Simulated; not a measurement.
**Single-point calculation, with input and output: ZrH$_{4}$**

System: ZrH$_{4}$.
Method: RKS BLYP-d3bj/def2-mTZVP.

The geometry comes from this level: PBE-D4/def2-TZVP.

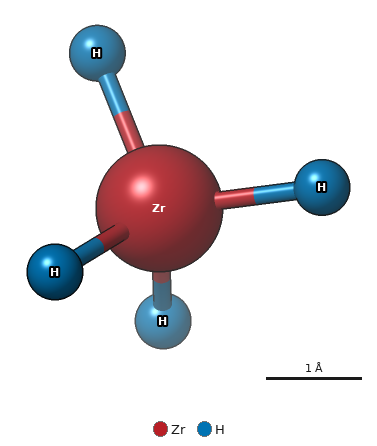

The structure as given in the input (ball-and-stick view, seen at a tilt). Sticks mark near contacts. Bond lengths as drawn: H–Zr 1.85 Å.

**Input file**
```yaml
crystal:
  periodic: [false, false, false]
  atoms:
    - {symbol: Zr, position_ang: [0.000003, 0.000026, 0.000003]}
    - {symbol: H, position_ang: [0.010913, -0.015634, 1.850735]}
    - {symbol: H, position_ang: [1.741287, 0.011807, -0.627187]}
    - {symbol: H, position_ang: [-0.881787, 1.513040, -0.599008]}
    - {symbol: H, position_ang: [-0.870416, -1.509239, -0.624543]}
basis:
  gaussian: {orbitals: def2-mTZVP, nuclear_model: gaussian, point_charges: [{charge: 1.00, position_ang: [5.103, 0.971, 0.107]}]}
hamiltonian: {xc: {name: BLYP}, dispersion: d3bj}
outputs: {forces: true}
```

Run on 4 threads of Arm Neoverse V2, 23 GiB of memory available, shared host.

Command:
```bash
dft run in.yaml --threads 4 --pin off --events-out ev --progress --plain --max-ram 3916MiB
```

**Output**
```
Error: YAML parse error: error: line 12 column 1: unknown field `outputs`, expected one of crystal, accuracy, basis, kpoints, hamiltonian, magnetization, projection, total_charge, correlation, batch, efield, external_charges, scf, relax, neb, saddle, md, ramp, phonons, dielectric, real_time, elastic, magnetic_configurations, gw, evaluate, workflow, output, checkpoint, execution
  --> <input>:12:1
   |
10 |   gaussian: {orbitals: def2-mTZVP, nuclear_model: gaussian, point…
11 | hamiltonian: {xc: {name: BLYP}, dispersion: d3bj}
12 | outputs: {forces: true}
   | ^ unknown field `outputs`, expected one of crystal, accuracy, basis, kpoints, hamiltonian, magnetization, projection, total_charge, correlation, batch, efield, external_charges, scf, relax, neb, saddle, md, ramp, phonons, dielectric, real_time, elastic, magnetic_configurations, gw, evaluate, workflow, output, checkpoint, execution
```

**Outcome**

- outcome: refused by the program

**What went wrong**

A setting was made wrong on purpose: key. The program refused the input: “YAML parse error: error: line 12 column 1: unknown field `outputs`, expected one of crystal, accuracy, basis, kpoints, hamiltonian, magnetization, projection, total_charge, correlation, batch, efield, external_charges, scf, relax, neb, saddle, md, ramp, phonons, dielectric, real_time, elastic, magnetic_configurations, …”

Time and hardware: the run behind this (5 atoms in its input) lasted 0.05 s of wall time on 4 threads of Arm Neoverse V2. The machine was shared with other jobs. The program was a development build.
